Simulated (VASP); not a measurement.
**graphene: binding and level alignment on metals**

Does the doping of graphene follow the work function of the metal under it?

Program: VASP 6.6.1. Level of theory: PBE with D3(BJ); plane waves and PAW (C), in the first sound run; inputs show where later runs differ. Results are calculated unless marked as measured.

**1. The structure**

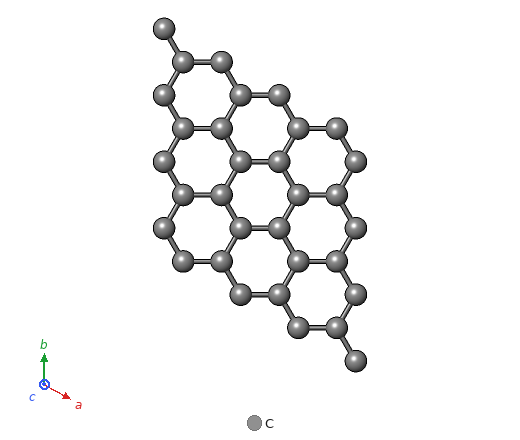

The cell as given, from above (carbon grey). 4×4×1 cells are drawn.

The cell holds 2 atoms: 2 C. Cell: a = 2.463 Å, b = 2.463 Å, c = 22.000 Å, α = 90.0°, β = 90.0°, γ = 120.0°. It derives from C (graphene), repeated 1×1×1. Vacuum lies along c.

Coordinates:

```xyz
2
Lattice="2.4632 0.0000 0.0000 -1.2316 2.1332 0.0000 0.0000 0.0000 22.0000" Properties=species:S:1:pos:R:3
C     0.0000    1.4221   11.0000
C     1.2316    0.7111   11.0000
```

**2. Levels of the free sheet, PBE**

The free sheet gives its levels against the core potential of C.

Level: PBE with D3(BJ); plane waves and PAW (C).

INCAR reads:

```
SYSTEM = C
PREC = Normal
ENCUT = 400
EDIFF = 1E-06
NELM = 120
ISMEAR = 0
SIGMA = 0.05
LREAL = .FALSE.
ALGO = Fast
GGA = PE
IVDW = 12
NBANDS = 16
LASPH = .TRUE.
LORBIT = 11
LWAVE = .FALSE.
LCHARG = .FALSE.
KPAR = 16
IDIPOL = 3
LDIPOL = .TRUE.
DIPOL = 0.5 0.5 0.5
LVHAR = .TRUE.
LVACPOTAV = .TRUE.
NEDOS = 1500
```

POSCAR reads:

```
C
1.0
    2.4631758475      0.0000000000      0.0000000000
   -1.2315879237      2.1331728579      0.0000000000
    0.0000000000      0.0000000000     22.0000000000
C
2
Direct
    0.3333333333      0.6666666667      0.5000000000
    0.6666666667      0.3333333333      0.5000000000
```

KPOINTS reads:

```
Automatic mesh
0
Gamma
15 15 1
0 0 0
```

PAW data sets: C (PBE family, release 64).

Started as:

```sh
> mpirun -np 16 vasp_std
```

The program printed:

```text
[banner, memory and clock lines left out]
running   16 mpi-ranks, on    1 nodes
[...]
|                                                                             |
|           W    W    AA    RRRRR   N    N  II  N    N   GGGG   !!!           |
|           W    W   A  A   R    R  NN   N  II  NN   N  G    G  !!!           |
|           W    W  A    A  R    R  N N  N  II  N N  N  G       !!!           |
|           W WW W  AAAAAA  RRRRR   N  N N  II  N  N N  G  GGG   !            |
|           WW  WW  A    A  R   R   N   NN  II  N   NN  G    G                |
|           W    W  A    A  R    R  N    N  II  N    N   GGGG   !!!           |
|                                                                             |
|     For optimal performance we recommend to set                             |
|       NCORE = 2 up to number-of-cores-per-socket                            |
|     NCORE specifies how many cores store one orbital (NPAR=cpu/NCORE).      |
|     This setting can greatly improve the performance of VASP for DFT.       |
[...]
RMM:  16    -0.184663544634E+02   -0.32537E-04   -0.70518E-07  1202   0.403E-03    0.948E-04
RMM:  17    -0.184663565465E+02   -0.20831E-05   -0.97141E-08  1034   0.167E-03    0.896E-04
RMM:  18    -0.184663573168E+02   -0.77033E-06   -0.26597E-08   992   0.998E-04
|                                                                             |
|           W    W    AA    RRRRR   N    N  II  N    N   GGGG   !!!           |
|           W    W   A  A   R    R  NN   N  II  NN   N  G    G  !!!           |
|           W    W  A    A  R    R  N N  N  II  N N  N  G       !!!           |
|           W WW W  AAAAAA  RRRRR   N  N N  II  N  N N  G  GGG   !            |
|           WW  WW  A    A  R   R   N   NN  II  N   NN  G    G                |
|           W    W  A    A  R    R  N    N  II  N    N   GGGG   !!!           |
|                                                                             |
|     Did not find any points to average over, which means that no vacuum     |
|     field-free region was found. Please increase the size of  your cell     |
|     in the dimension of the dipole correction to obtain accurate            |
|     workfunction values.                                                    |
|                                                                             |

   1 F= -.18643639E+02 E0= -.18643388E+02  d E =-.501502E-03
```

Run time: 2.8 s. Hardware: 16 MPI ranks of Intel Xeon 6975P-C (Granite Rapids), shared host; peak memory 2.6 GiB.

The logs omit lines about the potential files and the build; timing stands in the text.

OUTCAR, selected parts (step 2):

```text
 Edisp (eV)   -0.17728

  Total       0.00190     0.00190    -0.27156     0.00000     0.00000     0.00000
  in kB       0.02638     0.02638    -3.76386     0.00000     0.00000     0.00000
  external pressure =       -1.24 kB  Pullay stress =        0.00 kB

 POSITION                                       TOTAL-FORCE (eV/Angst)
 -----------------------------------------------------------------------------------
     -0.00000      1.42212     11.00000        -0.000000      0.000000      0.000000
      1.23159      0.71106     11.00000         0.000000      0.000000     -0.000000
 -----------------------------------------------------------------------------------
    total drift:                               -0.000000      0.000000      0.000000

  FREE ENERGIE OF THE ION-ELECTRON SYSTEM (eV)
  ---------------------------------------------------
  free  energy   TOTEN  =       -18.6436386416 eV

  energy  without entropy=      -18.6431371398  energy(sigma->0) =      -18.64338789

[... 3 further parts left out ...]
[key lines of the parts left out:]
E-fermi :  -2.8666
```

This run gave:

```
energy(sigma→0) of the program      : -18.6434 eV
work function, upper and lower side : 4.23, 4.23 eV
```

VASP warns that it found no field-free region by its own threshold; the planar potential, read 60 % of the way from the top atom to the cell's edge, stands at 4.23 eV above the Fermi level.

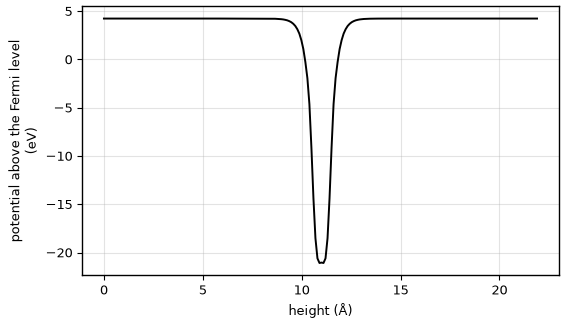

Planar average of the electrostatic potential.

**3. Relax the metal slab, PBE**

One member in full, Co: the two lower layers are held.

Level: PBE with D3(BJ), spin-polarised from a ferromagnetic start; plane waves and PAW (Co).

System, named by how it was started: Co slab. The cell holds 4 atoms: 4 Co. Cell: a = 2.463 Å, b = 2.463 Å, c = 26.198 Å, α = 90.0°, β = 90.0°, γ = 120.0°. It derives from Co. Vacuum lies along c.

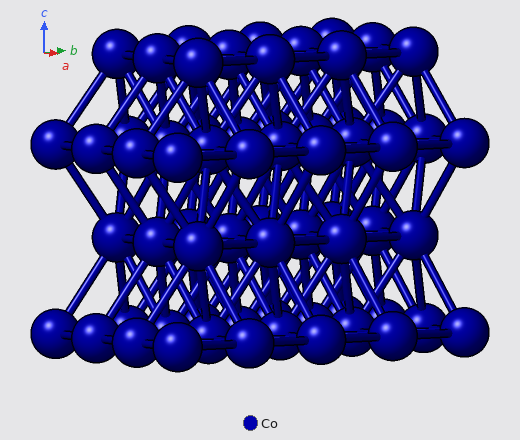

The cell at the end of this step (cobalt blue). 3×4×1 cells are drawn. Some periodic images of atoms are drawn too.

INCAR reads:

```
SYSTEM = Co
PREC = Normal
ENCUT = 400
EDIFF = 1E-05
NELM = 120
ISMEAR = 1
SIGMA = 0.1
LREAL = Auto
ALGO = Fast
GGA = PE
IVDW = 12
NBANDS = 31
ISPIN = 2
MAGMOM = 2 2 2 2
LASPH = .TRUE.
LMAXMIX = 4
LORBIT = 11
LWAVE = .FALSE.
LCHARG = .FALSE.
KPAR = 4
IBRION = 2
NSW = 30
ISIF = 2
EDIFFG = -0.03
POTIM = 0.4
MAXMIX = 40
IDIPOL = 3
LDIPOL = .TRUE.
DIPOL = 0.5 0.5 0.424
```

POSCAR reads:

```
Co
1.0
    2.4631758480      0.0000000000      0.0000000000
   -1.2315879240      2.1331728580      0.0000000000
    0.0000000000      0.0000000000     26.1984110940
Co
4
Selective dynamics
Direct
    0.0000000000      0.0000000000      0.3053620300  F F F
    0.3333333330      0.6666666670      0.3842270050  F F F
    0.0000000000      0.0000000000      0.4630919800  T T T
    0.3333333330      0.6666666670      0.5419569550  T T T
```

KPOINTS reads:

```
Automatic mesh
0
Gamma
9 9 1
0 0 0
```

PAW data sets: Co (PBE family, release 64).

Started as:

```sh
> mpirun -np 4 vasp_std
```

The program printed:

```text
[banner, memory and clock lines left out]
running    4 mpi-ranks, on    1 nodes
[...]
|                                                                             |
|               ----> ADVICE to this user running VASP <----                  |
|                                                                             |
|     You have a (more or less) 'small supercell' and for smaller cells       |
|     it is recommended to use the reciprocal-space projection scheme!        |
|     The real-space optimization is not efficient for small cells and it     |
|     is also less accurate ...                                               |
|     Therefore, set LREAL=.FALSE. in the INCAR file.                         |
|                                                                             |

 LDA part: xc-table for (Slater+PW92), standard interpolation
 POSCAR, INCAR and KPOINTS ok, starting setup
[...]
entering main loop
       N       E                     dE             d eps       ncg     rms          rms(c)
DAV:   1     0.230567049864E+03    0.23057E+03   -0.13464E+04  1488   0.959E+02
DAV:   2    -0.175323087505E+02   -0.24810E+03   -0.23004E+03  1551   0.249E+02
DAV:   3    -0.304516169280E+02   -0.12919E+02   -0.12561E+02  1726   0.826E+01
DAV:   4    -0.306242108075E+02   -0.17259E+00   -0.17251E+00  1705   0.108E+01
[...]
RMM:  37    -0.266919529984E+02   -0.34297E-04   -0.28254E-07   671   0.356E-03    0.121E-03
RMM:  38    -0.266919705407E+02   -0.17542E-04   -0.18941E-07   558   0.321E-03    0.503E-04
RMM:  39    -0.266919766033E+02   -0.60627E-05   -0.12468E-07   555   0.341E-03
   1 F= -.27906284E+02 E0= -.27905467E+02  d E =-.279063E+02  mag=     6.3628
[... from here on, the cycles between the ionic steps are left out ...]
   2 F= -.27929461E+02 E0= -.27928984E+02  d E =-.231777E-01  mag=     6.3498
   3 F= -.27942080E+02 E0= -.27942107E+02  d E =-.357962E-01  mag=     6.3335
   4 F= -.27942160E+02 E0= -.27942159E+02  d E =-.358759E-01  mag=     6.3345
   5 F= -.27945058E+02 E0= -.27945053E+02  d E =-.289862E-02  mag=     6.3319
   6 F= -.27952968E+02 E0= -.27952979E+02  d E =-.108082E-01  mag=     6.3258
   7 F= -.27956502E+02 E0= -.27956625E+02  d E =-.143421E-01  mag=     6.3182
   8 F= -.27957207E+02 E0= -.27957313E+02  d E =-.150475E-01  mag=     6.3185
[...]
reached required accuracy - stopping structural energy minimisation
```

Elapsed: 46 s, on 4 MPI ranks; peak memory 0.81 GiB; 2.7 min of CPU time.

From OUTCAR (step 3):

```text
  LATTYP: Found a hexagonal cell.
 ALAT       =     2.4631758480
 C/A-ratio  =    10.6360295451

 Subroutine GETGRP returns: Found 12 space group operations
 (whereof  6 operations were pure point group operations)

The static configuration has the point symmetry C_3v.
 The point group associated with its full space group is D_3d.

 Found     12 irreducible k-points:

   k-points           NKPTS =     12   k-points in BZ     NKDIM =     12   number of bands    NBANDS=     31

   dimension x,y,z NGX =    12 NGY =   12 NGZ =  128
   dimension x,y,z NGXF=    24 NGYF=   24 NGZF=  256

   ENCUT  =  400.0 eV  29.40 Ry    5.42 a.u.   4.02  4.02 42.72*2*pi/ulx,y,z

   NELECT =      36.0000    total number of electrons

 Edisp (eV)   -1.23496

 dipolmoment           0.000000      0.000000     -0.002225 electrons x Angstroem

 E-fermi :  -0.0141

 spin component 1
 k-point     1 :       0.0000    0.0000    0.0000
  band No.  band energies     occupation
    ...
     20      -1.0800      1.00000
     21      -1.0800      1.00000
     22      -0.9202      1.00000
     23      -0.9202      1.00000
     24      -0.9067      1.00000
     25       0.0407      0.10449
     26       4.5665      0.00000
     27       4.6002      0.00000
     28       5.2079      0.00000
     29       5.8798      0.00000
    ...

 k-point     2 :       0.1111   -0.0000    0.0000
  band No.  band energies     occupation
    ...
     19      -1.5238      1.00000
     20      -1.4639      1.00000
     21      -1.0844      1.00000
     22      -1.0841      1.00000
     23      -0.8911      1.00000
     24       0.1021     -0.03479
     25       1.2574     -0.00000
     26       4.9467      0.00000
     27       5.0170      0.00000
     28       5.6227      0.00000
    ...

 k-point     3 :       0.2222   -0.0000    0.0000
  band No.  band energies     occupation
    ...
     19      -1.4777      1.00000
     20      -1.4554      1.00000
     21      -1.0887      1.00000
     22      -0.8390      1.00000
     23      -0.4719      1.00000
     24       1.4556     -0.00000
     25       3.2110      0.00000
     26       6.0577      0.00000
     27       6.2641      0.00000
     28       6.8651      0.00000
    ...

 k-point     4 :       0.3333    0.0000    0.0000
  band No.  band energies     occupation
    ...
     18      -1.1307      1.00000
     19      -1.0994      1.00000
     20      -1.0139      1.00000
     21      -0.9495      1.00000
     22      -0.7642      1.00000
     23       0.6122     -0.00000
     24       3.0846      0.00000
     25       5.5293      0.00000
     26       7.7034      0.00000
     27       8.3205      0.00000
    ...

 Edisp (eV)   -1.23325

  Total      -1.92996    -1.92996    -1.53356     0.00000    -0.00000    -0.00000
  in kB     -22.46275   -22.46275   -17.84906     0.00000    -0.00000    -0.00000
  external pressure =      -20.92 kB  Pullay stress =        0.00 kB

  energy-cutoff  :      400.00
  volume of cell :      137.66
      direct lattice vectors                 reciprocal lattice vectors
     2.463175848  0.000000000  0.000000000     0.405979947  0.234392632  0.000000000
    -1.231587924  2.133172858  0.000000000     0.000000000  0.468785263  0.000000000
     0.000000000  0.000000000 26.198411094     0.000000000  0.000000000  0.038170254

 POSITION                                       TOTAL-FORCE (eV/Angst)
 -----------------------------------------------------------------------------------
      0.00000      0.00000      8.00000         0.000000     -0.000000      0.705300
     -0.00000      1.42212     10.06614        -0.000000     -0.000000     -0.697189
      0.00000      0.00000     12.10201        -0.000000      0.000000      0.007583
     -0.00000      1.42212     14.04244         0.000000     -0.000000     -0.015694
 -----------------------------------------------------------------------------------
    total drift:                               -0.000000     -0.000002      0.069218

  FREE ENERGIE OF THE ION-ELECTRON SYSTEM (eV)
  ---------------------------------------------------
  free  energy   TOTEN  =       -27.9572070582 eV

  energy  without entropy=      -27.9575249461  energy(sigma->0) =      -27.95731302

 reached required accuracy - stopping structural energy minimisation

 vacuum level on the upper side and lower side of the slab         4.471         4.522

 total charge
# of ion       s       p       d       tot
------------------------------------------
    1        0.482   0.408   7.232   8.121
    2        0.487   0.519   7.279   8.284
    3        0.499   0.549   7.298   8.346
    4        0.495   0.434   7.262   8.191
--------------------------------------------------
tot          1.962   1.910  29.070  32.942

 magnetization (x)
# of ion       s       p       d       tot
------------------------------------------
    1       -0.015  -0.055   1.748   1.679
    2       -0.019  -0.058   1.636   1.559
    3       -0.019  -0.060   1.626   1.547
    4       -0.015  -0.054   1.705   1.635
--------------------------------------------------
tot         -0.068  -0.226   6.715   6.421

[... 11 further parts left out ...]
```

CONTCAR:

```
Co
   1.00000000000000
     2.4631758480000001    0.0000000000000000    0.0000000000000000
    -1.2315879240000001    2.1331728580000000    0.0000000000000000
     0.0000000000000000    0.0000000000000000   26.1984110940000008
  Co
     4
Selective dynamics
Direct
     0.0000000000000000    0.0000000000000000    0.3053620299999977   F   F   F
     0.3333333329999988    0.6666666670000012    0.3842270049999996   F   F   F
     0.0000000000000000    0.0000000000000000    0.4619369712409038   T   T   T
     0.3333333329999988    0.6666666670000012    0.5360033676163363   T   T   T
```

This run gave:

| Item | Value |
| --- | --- |
| energy(sigma→0) of the program | -27.9573 eV |
| ionic steps | 8 |

**4. Work function of the metal, PBE**

Level: PBE with D3(BJ), spin-polarised from a ferromagnetic start; plane waves and PAW (Co).

INCAR reads:

```
SYSTEM = Co
PREC = Normal
ENCUT = 400
EDIFF = 1E-06
NELM = 120
ISMEAR = 1
SIGMA = 0.1
LREAL = Auto
ALGO = Fast
GGA = PE
IVDW = 12
NBANDS = 31
ISPIN = 2
MAGMOM = 2 2 2 2
LASPH = .TRUE.
LMAXMIX = 4
LORBIT = 11
LWAVE = .FALSE.
LCHARG = .FALSE.
KPAR = 4
IDIPOL = 3
LDIPOL = .TRUE.
DIPOL = 0.5 0.5 0.422
LVHAR = .TRUE.
LVACPOTAV = .TRUE.
NEDOS = 1500
```

POSCAR: that of step 3 with these lines changed.

```diff
@@ -11,3 +11,3 @@
     0.3333333330      0.6666666670      0.3842270050  F F F
-    0.0000000000      0.0000000000      0.4630919800  T T T
-    0.3333333330      0.6666666670      0.5419569550  T T T
+    0.0000000000      0.0000000000      0.4619369712  T T T
+    0.3333333330      0.6666666670      0.5360033676  T T T
```

KPOINTS reads:

```
Automatic mesh
0
Gamma
15 15 1
0 0 0
```

Started as:

```sh
> mpirun -np 4 vasp_std
```

The program printed:

```text
[banner, memory and clock lines left out]
running    4 mpi-ranks, on    1 nodes
[...]
[... a notice as in an earlier step ...]

 LDA part: xc-table for (Slater+PW92), standard interpolation
 POSCAR, INCAR and KPOINTS ok, starting setup
[...]
entering main loop
       N       E                     dE             d eps       ncg     rms          rms(c)
DAV:   1     0.231468410649E+03    0.23147E+03   -0.13545E+04  3356   0.964E+02
DAV:   2    -0.174578195534E+02   -0.24893E+03   -0.23127E+03  3474   0.250E+02
DAV:   3    -0.304563789530E+02   -0.12999E+02   -0.12651E+02  3901   0.829E+01
DAV:   4    -0.306315575297E+02   -0.17518E+00   -0.17511E+00  3937   0.108E+01
[...]
RMM:  42    -0.267185369778E+02   -0.79847E-05   -0.80350E-08  2508   0.236E-03    0.604E-04
RMM:  43    -0.267185395960E+02   -0.26182E-05   -0.46438E-08  2504   0.193E-03    0.467E-04
RMM:  44    -0.267185402177E+02   -0.62164E-06   -0.14180E-08  2055   0.121E-03
 [... a notice as in an earlier step ...]

   1 F= -.27951794E+02 E0= -.27951836E+02  d E =0.125591E-03  mag=     6.7911
```

It took 32 s on 4 MPI ranks; peak memory 0.95 GiB; 1.9 min of CPU time.

OUTCAR, selected parts (step 4):

```text
 Edisp (eV)   -1.23325

  Total      -1.41375    -1.41375    -1.32643     0.00000     0.00000    -0.00000
  in kB     -16.45462   -16.45462   -15.43831     0.00000     0.00000    -0.00000
  external pressure =      -16.12 kB  Pullay stress =        0.00 kB

 POSITION                                       TOTAL-FORCE (eV/Angst)
 -----------------------------------------------------------------------------------
      0.00000      0.00000      8.00000         0.000000     -0.000000      0.669453
     -0.00000      1.42212     10.06614        -0.000000     -0.000000     -0.721508
      0.00000      0.00000     12.10201        -0.000000      0.000000      0.031082
     -0.00000      1.42212     14.04244         0.000000     -0.000000      0.020972
 -----------------------------------------------------------------------------------
    total drift:                               -0.000000     -0.000002      0.071849

  FREE ENERGIE OF THE ION-ELECTRON SYSTEM (eV)
  ---------------------------------------------------
  free  energy   TOTEN  =       -27.9517940410 eV

  energy  without entropy=      -27.9519196321  energy(sigma->0) =      -27.95183590

 magnetization (x)
# of ion       s       p       d       tot
------------------------------------------
    1       -0.008  -0.041   1.824   1.775
    2       -0.014  -0.051   1.746   1.681
    3       -0.014  -0.053   1.726   1.658
    4       -0.009  -0.041   1.787   1.737
--------------------------------------------------
tot         -0.045  -0.187   7.083   6.851

[... 1 part as in an earlier step ...]

[... 2 further parts left out ...]
[key lines of the parts left out:]
E-fermi :  -0.0714
```

Numbers from this step:

```
energy(sigma→0) of the program      : -27.9518 eV
work function, upper and lower side : 4.92, 5.01 eV
```

VASP warns that it found no field-free region by its own threshold; the planar potential, read 60 % of the way from the top atom to the cell's edge, stands at 4.92 eV above the Fermi level.

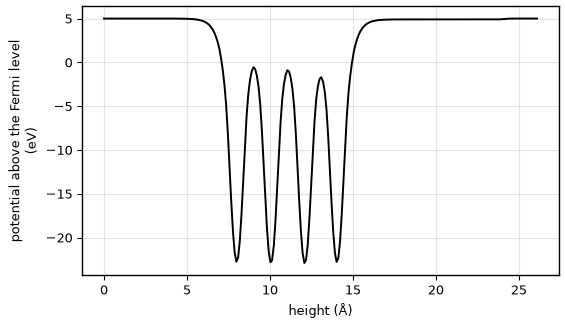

Planar average of the electrostatic potential. The step near the cell's edge is that of the dipole correction.

(Part 1 of 2 ends here.)

[Lines on the potential files, build, host, timing and source positions are cut from VASP's logs without a mark.]

[Logs are printed without paths, hosts, clocks, repeated set-up lines and the standing remarks that a program may print on its own settings, such as how far it seeks lower states.]

[Hosts, paths, dates, database ids (printed as entryN), source tags and the programs' standing remarks are cut or masked in the printed files.]

[In band tables of VASP the shares of atoms and orbitals are scaled to a sum of 1 inside the atoms' spheres.]
